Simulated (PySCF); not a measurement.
Run report: AlSiNH8, single-point calculation

The run: single-point calculation of AlSiNH8, SMILES [AlH3-][NH2+][SiH3]. Method and program: B2PLYP/def2-SVP, RKS (PySCF 2.14.0).

The geometry comes from this level: PBE0-D4/def2-TZVP.

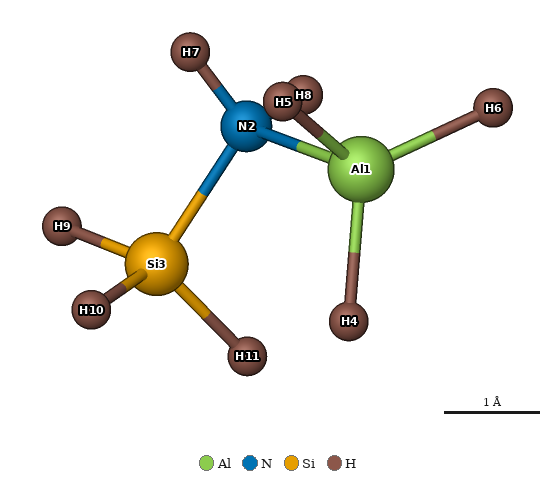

**Figure 1.** The input geometry (ball-and-stick view, seen at a tilt; atoms are numbered from 1 in the order of the input). Sticks mark near contacts. Bond lengths as drawn: Al–H 1.60 to 1.61 Å, Al–N 2.07 Å, H–N 1.02 Å, H–Si 1.48 to 1.49 Å and N–Si 1.79 Å.

**The input (job.py)**
```python
# [AlH3-][NH2+][SiH3]
from pyscf import gto, dft, mp

molecule = gto.M(
    atom=[
    ('Al', (-0.900100, 1.211100, -0.740800)),
    ('N', (-0.028300, 0.143500, 0.802700)),
    ('Si', (0.876200, -1.248700, 0.128600)),
    ('H', (-0.721100, 0.091900, -1.882400)),
    ('H', (0.093800, 2.465300, -0.806700)),
    ('H', (-2.377200, 1.435300, -0.165100)),
    ('H', (0.566700, 0.786500, 1.316700)),
    ('H', (-0.768500, -0.144800, 1.435900)),
    ('H', (1.651500, -1.882900, 1.228300)),
    ('H', (1.794800, -0.716800, -0.896700)),
    ('H', (-0.122500, -2.197400, -0.400100)),
],
    basis='def2-svp',
    charge=0,
    spin=0,
    verbose=3,
    max_memory=1860,
)

mf = dft.RKS(molecule, xc='0.53*HF + 0.47*B88, 0.73*LYP')
mf.conv_tol = 1e-10
mf.grids.level = 5
mf.kernel()
if not mf.converged:
    mf = mf.newton().run(mf.mo_coeff, mf.mo_occ)

pt = mp.MP2(mf, frozen=11).run()
e_tot = mf.e_tot + 0.27 * pt.e_corr
print('PT2 part  %.8f' % (0.27 * pt.e_corr))
print('E = %.10f Eh' % e_tot)
```

Run as:
```bash
OMP_NUM_THREADS=1 python job.py
```

**Output**
```
converged SCF energy = -590.843603126804
E(RMP2) = -591.291497666358  E_corr = -0.447894539553234
E(SCS-RMP2) = -591.31116310325  E_corr = -0.467559976445337
PT2 part  -0.12093153
E = -590.9645346525 Eh
```

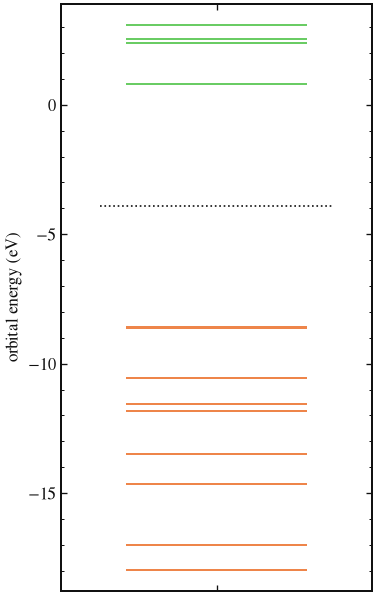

**Figure 2.** Orbital energies near the frontier; the dotted line parts filled from empty levels, and levels within 0.02 eV of each other stand side by side. Highest filled −8.60 eV, lowest empty 0.82 eV, 9.42 eV apart.

**Results in brief**

| quantity | value |
| --- | --- |
| outcome | converged |
| total energy | −590.964535 hartree |
| SCF energy | −590.843603 hartree |
| basis functions | 90 |
| HOMO | −8.60 eV |
| LUMO | 0.82 eV |
| dipole moment | 5.05 D |
| hardware | 1 thread of Intel Xeon @ 2.90GHz (Ice Lake), 192 GiB of memory available, shared host |
| wall time | 17 s |
| peak memory | 0.46 GiB |
